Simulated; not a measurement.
## GeF2 (model cell, started as rutile): phonon inputs changed

Which inputs matter for the phonons of GeF2 (model cell, started as rutile), and which break the run?

Calculated with an electronic-structure code; DFT PBE, scalar-relativistic, plane waves, PAW.

The structure was built from a prototype and need not be the compound's stable phase.

## Step 1: Starting point

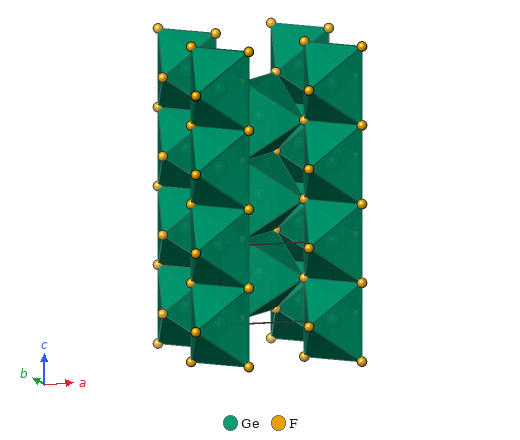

The cell as given, slightly off an axis (germanium teal, fluorine orange). 1×1×3 cells are drawn. Some periodic images of atoms are drawn too.

## Step 2: Zone-centre response

The cell comes from relaxations at this level that are not shown. The zone centre comes first: it holds the modes that light can see, as far as symmetry allows. The response to a homogeneous field gives the Born charges and the dielectric tensor, and its change with displacement the Raman tensors.

input.yaml reads:

```yaml
crystal:
  lattice:
    - [5.2390464767, 0.0, 0.0]
    - [0.0, 5.2390464767, 0.0]
    - [0.0, 0.0, 3.5488479333]
  atoms:
    - { symbol: Ge, position: [0.0, 0.0, 0.0] }
    - { symbol: Ge, position: [0.5, 0.5, 0.5] }
    - { symbol: F, position: [0.3030272295, 0.3030272295, 0.0] }
    - { symbol: F, position: [0.6969727705, 0.6969727705, 0.0] }
    - { symbol: F, position: [0.8030272295, 0.1969727705, 0.5] }
    - { symbol: F, position: [0.1969727705, 0.8030272295, 0.5] }
kpoints:
  mp_grid: { grid: [4, 4, 8] }
hamiltonian:
  xc: pbe
scf:
  occupations: { method: fixed }
output:
  eigenvalues: true
phonons:
  method: dfpt
  dielectric: true
  rigid_motions: translations
  raman: true
```

Started as:

```sh
> dft run input.yaml --threads 8 --pin off --max-ram 14336MiB --backend cpu --events-out ev --progress --plain --runs-dir out
```

Numbers of over 12 decimals in the logs are rounded to 6 here.

Output:

```text
Engine: dft, aarch64-unknown-linux-gnu
Pseudopotentials: kind: paw
Pseudopotential: Ge, paw, valence charge 14, recommended cutoff 420 eV (normal), Ge.paw
Pseudopotential: F, paw, valence charge 7, recommended cutoff 420 eV (normal), F.paw
Functional definition: PBE
  parameter kappa = 0.804
  parameter beta = 0.066725
  exchange = pbe_x(kappa = kappa, mu = beta*pi^2/3)
  correlation = pbe_c(beta = beta)
Crystal: 6 atoms, lattice volume = 97.407 Å³
Basis set: ecut = 420 eV, 1915 PW (Γ), exchange–correlation on 72×72×48 points (8 copies of the dense FFT grid, shifted against one another)
Bands: 34, of which v1, the nominal top of the filled ones, is band 28 counted from 1 (27 counted from 0)
Symmetry: 16 space group operations
k-points: 68 of 128 (irreducible under 1 space group operation, time reversal used)
Non-local potential: Ge, projectors of the file, l = 0: 2, l = 1: 2, l = 2: 3, l = 3: 1
Non-local potential: F, projectors of the file, l = 0: 2, l = 1: 2, l = 2: 1
PAW form: soft (Blöchl's): semilocal exchange-correlation on the pseudo side does not see the compensation charge
PAW one-centre angular grid: Ge, 590 points (default); XC on 64 Gauss nodes
PAW one-centre angular grid: F, 110 points (default); XC on 64 Gauss nodes
Initial density: superposition of atomic densities (neutral atoms: chi_scale 0, normalization atom), corrected by the library's trained network
Initial wavefunctions: pseudopotential atomic-orbital guess
Functional: x = pbe(κ = 0.804, μ = 0.219515), c = pbe(β = 0.066725)
SCF iter   1: F=—  HF=-11823.999551 eV  |F-HF|=—  |Δ(HF+E_count)|=         —  Δρ=2.88e-3  dr2=2.74e-3  ethr=1.77e-3  ⟨swp⟩=4.0  Hψ=8084  notcnv=0  defer=187
preconditioner: auto → Resta (q_TF=auto, 2.488 Å⁻¹)  ε∞=3.2  [insulator: Δε(μ)=3.017 eV  Ē_g=19.014 eV  n_scr=30 (ndim 8)  ℏωp=28.2 eV  f_vac=0.196  ε∞_Penn≈3.2]
SCF iter   2: F=—  HF=-11823.999347 eV  |F-HF|=—  |Δ(HF+E_count)|=   2.04e-4  Δρ=1.48e-3  dr2=5.01e-4  ethr=4.89e-6  ⟨swp⟩=2.0  Hψ=4897  notcnv=0  defer=271
SCF iter   3: F=—  HF=-11823.999606 eV  |F-HF|=—  |Δ(HF+E_count)|=   2.59e-4  Δρ=6.56e-4  dr2=1.28e-4  ethr=8.94e-7  ⟨swp⟩=2.0  Hψ=4209  notcnv=0  defer=258
SCF iter   4: F=—  HF=-11823.999772 eV  |F-HF|=—  |Δ(HF+E_count)|=   1.66e-4  Δρ=8.16e-5  dr2=5.20e-6  ethr=2.28e-7  ⟨swp⟩=2.0  Hψ=3283  notcnv=0  defer=253
SCF iter   5: F=—  HF=-11823.999784 eV  |F-HF|=—  |Δ(HF+E_count)|=   1.20e-5  Δρ=5.19e-5  dr2=1.54e-6  ethr=9.29e-9  ⟨swp⟩=2.0  Hψ=4104  notcnv=0  defer=112
SCF iter   6: F=—  HF=-11823.999782 eV  |F-HF|=—  |Δ(HF+E_count)|=   1.55e-6  Δρ=1.40e-5  dr2=1.94e-7  ethr=2.76e-9  ⟨swp⟩=2.0  Hψ=4104  notcnv=0  defer=112
SCF iter   7: F=—  HF=-11823.999783 eV  |F-HF|=—  |Δ(HF+E_count)|=   1.30e-7  Δρ=4.77e-6  dr2=1.50e-8  ethr=3.46e-10  ⟨swp⟩=2.0  Hψ=4104  notcnv=0  defer=112
SCF iter   8: F=—  HF=-11823.999783 eV  |F-HF|=—  |Δ(HF+E_count)|=   4.34e-9  Δρ=5.68e-7  dr2=2.98e-10  ethr=2.68e-11  ⟨swp⟩=2.0  Hψ=4104  notcnv=0  defer=112
SCF iter   9: F=-11823.999783 eV  HF=-11823.999783 eV  |F-HF|=3.64e-12  |Δ(HF+E_count)|=  3.31e-10  Δρ=6.19e-8  dr2=3.15e-12  ethr=1.00e-12  ⟨swp⟩=10.9  Hψ=12201  notcnv=0
SCF 1 converged in 9 iterations: F = -11823.999783 eV  dr2 = 3.15e-12
  greatest PAW one-centre occupation: 0.999 electrons in one spin orbital (limit 2), on the Ge atom at site 1 (counted from 0), in its partial waves of l = 2
DFPT response loops at Γ: preconditioner auto → none (the input reference at scf.mixing.eps_inf says where Resta's filter doesn't serve); β = 0.50; Broyden in place of MSR1
── the response to a field inside a basis, on 8×8×12 k-points: an SCF that follows is theirs, and a resumed run solves both again ──
Bands: 29, of which v1, the nominal top of the filled ones, is band 28 counted from 1 (27 counted from 0)
k-points: 60 of 768
Initial density: handed on by an earlier stage of this run
Initial wavefunctions: pseudopotential atomic-orbital guess (no wavefunctions were taken with the density)
Eigensolver: Dense (60 Hₖ)
SCF iter   1: F=—  HF=-11823.948243 eV  |F-HF|=—  |Δ(HF+E_count)|=         —  Δρ=4.92e-4  dr2=6.36e-5  ethr=1.00e-1
preconditioner: auto → Resta (q_TF=auto, 2.488 Å⁻¹)  ε∞=3.6  [insulator: Δε(μ)=3.087 eV  Ē_g=17.566 eV  n_scr=30 (ndim 8)  ℏωp=28.2 eV  f_vac=0.196  ε∞_Penn≈3.6]
SCF iter   2: F=—  HF=-11823.948245 eV  |F-HF|=—  |Δ(HF+E_count)|=   1.94e-6  Δρ=1.65e-4  dr2=2.06e-5  ethr=1.14e-7
SCF iter   3: F=—  HF=-11823.948248 eV  |F-HF|=—  |Δ(HF+E_count)|=   2.87e-6  Δρ=9.73e-5  dr2=3.22e-6  ethr=3.68e-8
SCF iter   4: F=—  HF=-11823.948250 eV  |F-HF|=—  |Δ(HF+E_count)|=   1.53e-6  Δρ=6.54e-6  dr2=3.81e-8  ethr=5.76e-9
SCF iter   5: F=—  HF=-11823.948250 eV  |F-HF|=—  |Δ(HF+E_count)|=   3.83e-8  Δρ=2.53e-6  dr2=4.97e-9  ethr=6.81e-11
SCF iter   6: F=—  HF=-11823.948250 eV  |F-HF|=—  |Δ(HF+E_count)|=   1.22e-9  Δρ=9.24e-7  dr2=9.86e-10  ethr=8.88e-12
SCF iter   7: F=-11823.948250 eV  HF=-11823.948250 eV  |F-HF|=6.55e-11  |Δ(HF+E_count)|=  8.44e-10  Δρ=1.58e-7  dr2=4.57e-11  ethr=1.76e-12
SCF 1 converged in 7 iterations: F = -11823.948250 eV  dr2 = 4.57e-11
DFPT response loops at Γ: mixed as the last ones told, above
DFPT response loops at Γ: mixed as the last ones told, above
SCF converged after 9 iterations
Free energy (F): -11823.999783 eV
Harris-Foulkes:  -11823.999783 eV  (|F-HF|=3.64e-12)
Internal energy: -11823.999783 eV  (E = F + TS)
E sigma→0 (E₀):  -11823.999783 eV
Fermi energy:    3.679640 eV
--- Per-component energies (eV) ---
  E_band       = -569.699933
  E_kinetic    = 1037.305452
  E_local      = -7550.890682  (includes V_loc(G=0)·N_el)
  E_nonlocal   = 1114.553237
  E_hartree    = 3109.363694
  E_xc         = -468.051776
  E_vxc        = -534.149232  (∫ρ·V_xc dr)
  E_paw        = -4822.533026  (= ΣΔE_a)
  E_vpaw       = -855.255109  (= ΣTr[D̂ρ^β])
  E_aug_tail   = 0.008984  (compensation charges beyond the density's cutoff)
  E_ewald      = -4243.755665
  E_smearing   = -0.000000  (= −TS)
  E_closure    = 0.000000  (closes the sum)
  Σ components = -11823.999783   (vs F -11823.999783, Δ=0.00e0)
--- Band table (eV; the first three rows and the last of 68) ---
  k-point 0: bands = [... 24 lower, 0.5357, 0.5357, 0.8124, 3.5855, 6.6807, 6.6807, 9.3442, 9.8682, ... 2 higher]
  k-point 1: bands = [... 24 lower, 0.5177, 0.5797, 0.7730, 3.6408, 6.9965, 6.9965, 8.9662, 9.8610, ... 2 higher]
  k-point 2: bands = [... 24 lower, 0.4537, 0.6556, 1.4938, 3.6796, 7.7614, 7.7614, 8.3885, 9.5842, ... 2 higher]
  k-point 67: bands = [... 24 lower, 0.4925, 0.4925, 2.4900, 2.4900, 8.5352, 8.5352, 8.8052, 8.8052, ... 2 higher]
--- Phonons (Γ-DFPT): 4 representative perturbations + reference, on 68 of 128 k-points (Σ response iterations 15) ---
  k mesh reduced under 1 symmetry operation, with k and −k counted as one. Each operation leaves every solved perturbation unchanged. A smaller set is not considered because the run solves the response to a homogeneous field
  ASR residual: 3.506e-5 → 0.000e0 eV/Å²; symmetrization residual: 1.009e-5 eV/Å²
  ASR residual per site (eV/Å²): 3.51e-5 3.51e-5 8.65e-6 8.65e-6 8.65e-6 8.65e-6
  Γ frequencies (cm⁻¹): -192.42 -176.62 -176.62 -116.67 0.00 0.00 0.00 61.73 91.75 120.87 120.87 174.77 176.47 176.47 202.92 202.92 244.11 372.23
  ε∞ (high-frequency dielectric tensor):
        3.629657    -0.000000    -0.000000
       -0.000000     3.629657     0.000000
       -0.000000     0.000000     3.687921
  softest optical mode at Γ: -192.42 cm⁻¹; the repairs (sum rule, projections) moved no ω² at Γ by more than (1.68 cm⁻¹)²
  Born effective charges Z* (e; rows j = field, columns β = displacement):
    site 0:
         3.20803    0.59703   -0.00000
         0.59703    3.20803    0.00000
        -0.00000    0.00000    3.74207
    site 1:
         3.20803   -0.59703    0.00000
        -0.59703    3.20803    0.00000
        -0.00000    0.00000    3.74207
    site 2:
        -1.60401   -1.25587   -0.00000
        -1.25587   -1.60401    0.00000
        -0.00000   -0.00000   -1.87103
    site 3:
        -1.60401   -1.25587   -0.00000
        -1.25587   -1.60401    0.00000
        -0.00000   -0.00000   -1.87103
    site 4:
        -1.60401    1.25587    0.00000
         1.25587   -1.60401   -0.00000
         0.00000   -0.00000   -1.87103
    site 5:
        -1.60401    1.25587    0.00000
         1.25587   -1.60401   -0.00000
         0.00000   -0.00000   -1.87103
  Z* charge neutrality: 1.848e-3 e pre-enforcement
  solved inside a basis spanned on kpoints, on 8×8×12 k-points: ε∞ is read to err by 9.9e-3, Z* by 1.5e-2 e (field_mesh: kpoints solves on kpoints); Z* is corrected for what the basis lacks
  Raman tensors (in the event stream and the table raman_tensors.tsv): an entry may err by 3.8e-3 Å², one of the second-order susceptibility by 1.8e-18 pm/V (basis, points and sum rule); their sum over the sites missed zero by 8.882e-16 Å² ahead of its enforcement
  optical modes at Γ without the LO–TO term, one row a degenerate level:
      ω (cm⁻¹)  modes    IR ((D/Å)²/amu)  static Raman (Å⁴/amu)  depolarisation
       -192.42      1             0.0000                 0.0000               —
       -176.62      2            44.1064                 0.0000               —
       -116.67      1            25.9008                 0.0000               —
         61.73      1             0.0000                 0.0001           0.750
         91.75      1             0.0000                 0.0000               —
        120.87      2             9.4504                 0.0000               —
        174.77      1             0.0000                 0.0000               —
        176.47      2             0.0000                59.8649           0.750
        202.92      2             0.2895                 0.0000               —
        244.11      1             0.0000                70.5396           0.198
        372.23      1             0.0000                52.8582           0.750
  optical modes at Γ + LO–TO along q̂ = [1.0000, 0.0000, 0.0000]:
      ω (cm⁻¹)  modes    IR ((D/Å)²/amu)  static Raman (Å⁴/amu)  depolarisation
       -192.42      1             0.0000                 0.0000               —
       -176.62      1            22.0532                 0.0000               —
       -116.67      1            25.9008                 0.0000               —
         61.73      1             0.0000                 0.0001           0.750
         64.74      1             0.4487                 0.0000               —
         91.75      1             0.0000                 0.0000               —
        120.87      1             4.7252                 0.0000               —
        174.77      1             0.0000                 0.0000               —
        176.47      2             0.0000                59.8649           0.750
        201.81      1             0.0378                 0.0000               —
        202.92      1             0.1447                 0.0000               —
        244.11      1             0.0000                70.5396           0.198
        372.23      1             0.0000                52.8582           0.750
        376.95      1            26.4367                 0.0000               —
  optical modes at Γ + LO–TO along q̂ = [0.0000, 1.0000, 0.0000]:
      ω (cm⁻¹)  modes    IR ((D/Å)²/amu)  static Raman (Å⁴/amu)  depolarisation
       -192.42      1             0.0000                 0.0000               —
       -176.62      1            22.0532                 0.0000               —
       -116.67      1            25.9008                 0.0000               —
         61.73      1             0.0000                 0.0001           0.750
         64.74      1             0.4487                 0.0000               —
         91.75      1             0.0000                 0.0000               —
        120.87      1             4.7252                 0.0000               —
        174.77      1             0.0000                 0.0000               —
        176.47      2             0.0000                59.8649           0.750
        201.81      1             0.0378                 0.0000               —
        202.92      1             0.1447                 0.0000               —
        244.11      1             0.0000                70.5396           0.198
        372.23      1             0.0000                52.8582           0.750
        376.95      1            26.4367                 0.0000               —
  optical modes at Γ + LO–TO along q̂ = [0.0000, 0.0000, 1.0000]:
      ω (cm⁻¹)  modes    IR ((D/Å)²/amu)  static Raman (Å⁴/amu)  depolarisation
       -192.42      1             0.0000                 0.0000               —
       -176.62      2            44.1064                 0.0000               —
         61.73      1             0.0000                 0.0001           0.750
         91.75      1             0.0000                 0.0000               —
        120.87      2             9.4504                 0.0000               —
        174.77      1             0.0000                 0.0000               —
        176.47      2             0.0000                59.8649           0.750
        202.92      2             0.2895                 0.0000               —
        244.11      1             0.0000                70.5396           0.198
        372.23      1             0.0000                52.8582           0.750
        374.39      1            25.9008                 0.0000               —
```

Run time: 3.6 min. Hardware: 8 threads of Arm Neoverse V2, shared host; peak memory 2.9 GiB; 27 min of CPU time.

In the SCF lines HF is the Harris–Foulkes energy and dr2 the Hartree energy of the density residual, in eV; the loop may stop once dr2 is under the threshold and the program's other checks hold. Hψ counts applications of the Hamiltonian.

A gap read on the k-mesh alone can miss the band edges.

Numbers from this step:

| Item | Value |
| --- | --- |
| gap on the k-mesh | 3.001 eV |
| volume per atom | 16.23 Å³ |
| sum-rule residual before enforcement | 3.51e-5 eV/Å² |
| miss of the charge sum rule | 0.001848 e |
| estimated error of the dielectric tensor | 0.009894 |
| estimated error of the Born charges | 0.01508 e |
| point group | 4/mmm |
| highest optical mode at the zone centre (no LO-TO term) | 372.2 cm⁻¹ |
| lowest optical zone-centre mode | -192.4 cm⁻¹ |
| mean high-frequency dielectric constant | 3.649 |
| largest Born charge (third of the trace) | 3.386 e |
| top of the zone-centre spectrum with the field | 376.9 cm⁻¹ |

Without the LO-TO term. Patterns of degenerate modes are one choice out of their space. The modes at Γ (shares of kinetic energy by element, %) (negative means imaginary):

| mode | frequency (cm⁻¹) | symmetry | Ge % | F % |
| --- | --- | --- | --- | --- |
| 1 | -192.4 | B1u | 31 | 69 |
| 2 | -176.6 | Eu | 15 | 85 |
| 3 | -176.6 | Eu | 15 | 85 |
| 4 | -116.7 | A2u | 34 | 66 |
| 5 | 0.0 | acoustic | 66 | 34 |
| 6 | 0.0 | acoustic | 66 | 34 |
| 7 | 0.0 | acoustic | 66 | 34 |
| 8 | 61.7 | B1g | 0 | 100 |
| 9 | 91.8 | B1u | 69 | 31 |
| 10 | 120.9 | Eu | 26 | 74 |
| 11 | 120.9 | Eu | 26 | 74 |
| 12 | 174.8 | A2g | 0 | 100 |
| 13 | 176.5 | Eg | 0 | 100 |
| 14 | 176.5 | Eg | 0 | 100 |
| 15 | 202.9 | Eu | 93 | 7 |
| 16 | 202.9 | Eu | 93 | 7 |
| 17 | 244.1 | A1g | 0 | 100 |
| 18 | 372.2 | B2g | 0 | 100 |

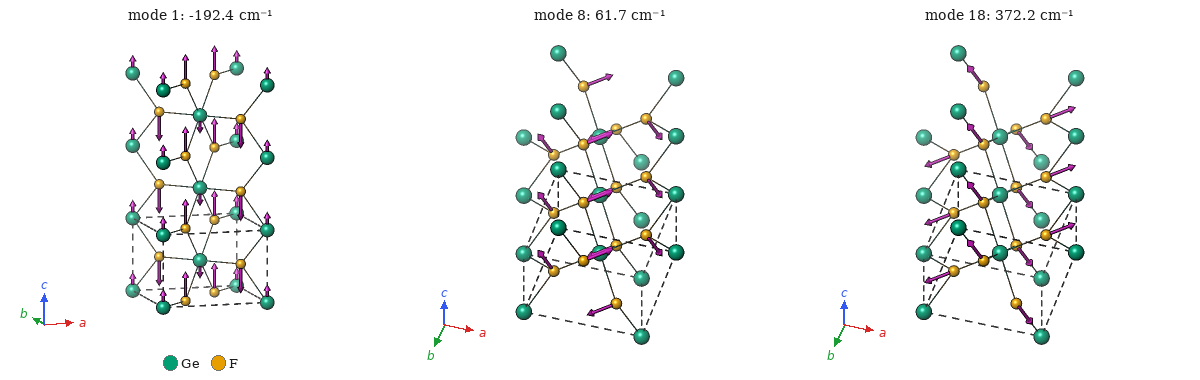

Displacement patterns of modes 1, 8 and 18 at Γ; arrows are exaggerated. 1×1×3 cells are drawn. Some periodic images of atoms are drawn too.

Before it was imposed, the acoustic sum rule was missed by 3.5e-5 eV/Å² and the charge sum rule by 0.0018 e. Small misses are needed for a sound result but don't prove that mesh and cutoff are converged. The lowest optical mode is imaginary, 192.4i cm⁻¹, so the energy falls along it.

(Part 1 of 3 ends here.)

[Logs are printed without paths, hosts, clocks, repeated set-up lines and the standing remarks that a program may print on its own settings, such as how far it seeks lower states.]

[Hosts, paths, dates, database ids (printed as entryN), source tags and the programs' standing remarks are cut or masked in the printed files.]
